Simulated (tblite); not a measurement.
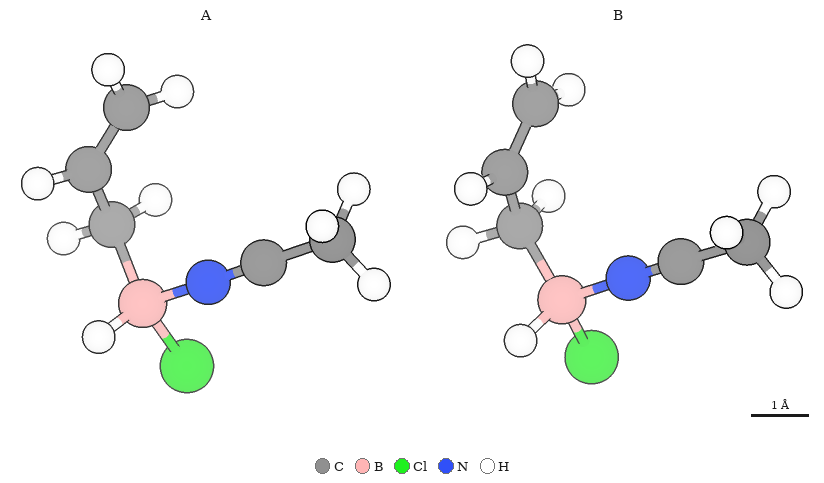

Two geometries of C5H9BClN, drawn at one scale. One is the start of a relaxation, the other its converged end. A ball-and-stick model, seen at a tilt.

Level of theory: GFN2-xTB geometry optimisation, gas phase (tblite). 

Which geometry has the lower energy?

Structure A is the relaxed one. After 92 geometry steps the energy has fallen by 11.7 kcal/mol. An H atom moves most after the best rigid fit: 0.71 Å. By element the largest moves are H 0.71 Å, Cl 0.40 Å, C 0.26 Å, N 0.25 Å, B 0.22 Å. Near-neighbour distances that change, for instance: B–C 1.560 → 1.644 Å, C–C 1.482 → 1.423 Å, C–H 1.127 → 1.091 Å, C–N 1.178 → 1.148 Å. Among the angles between lasting bonds that change: B–N–C 179.3° → 170.3°, Cl–B–N 110.7° → 102.0°, C–C–C 117.4° → 124.8°.

Time and hardware: the GFN2-xTB geometry optimisation behind this (17 atoms in its input) took 0.69 s of wall time on one thread of Arm Neoverse V1, with a peak memory of 0.18 GiB. The host was shared with other jobs, which can slow a run.
